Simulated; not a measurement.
Consider Ga4SiAs4 (slab).

```
CELL_PARAMETERS angstrom
8.04830 0.00000 0.00000
-4.02415 6.97003 0.00000
0.00000 0.00000 16.08760
ATOMIC_POSITIONS crystal
Ga 0.16667 0.33333 0.28516
Ga 0.16667 0.83333 0.28516
Ga 0.66667 0.33333 0.28516
Ga 0.66667 0.83333 0.28516
As 0.33333 0.16667 0.24864
As 0.33333 0.66667 0.24864
As 0.83333 0.16667 0.24864
As 0.83333 0.66667 0.24864
Si 0.16667 0.41667 0.42232
```

A point of a scan over the structure, not its minimum; not relaxed (largest force 1.0 eV/Å); PAW files of the earlier set (soft_1); the program warned that a starting moment wasn't kept; spin-polarised.

Level of theory: DFT PBE+D3(BJ), scalar-relativistic, plane waves, PAW.

Q: What will maps of the valence pseudo-density and electron localisation function show?

A: Ga–As (2.40 Å): the density is about 0.53 e/Å³ at the midpoint; the ELF peaks at about 0.75 between the atoms; a covalent bond.

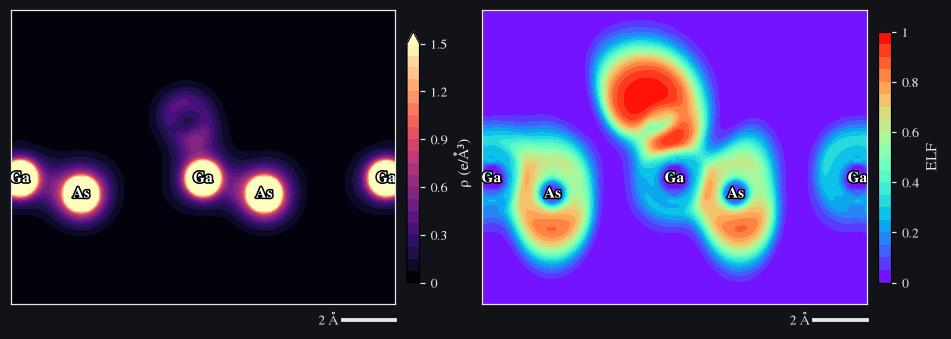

Computed valence pseudo-density and electron localisation function on the (110) plane of the calculation cell, a cut from vacuum to vacuum, in this order. Atoms just off the plane (Si, 0.3 Å away) can leave unmarked features too.

Timing: the PBE+D3(BJ) relaxation behind this (9 atoms in its input) took 9.3 min of wall time on 2 threads of Arm Neoverse V2, with a peak memory of 2.3 GiB. The command was `dft run input.yaml --threads 2 --pin off --max-ram 6144MiB --backend cpu --events-out ev --progress --plain --runs-dir out`. The host was shared, and the program was a development build.
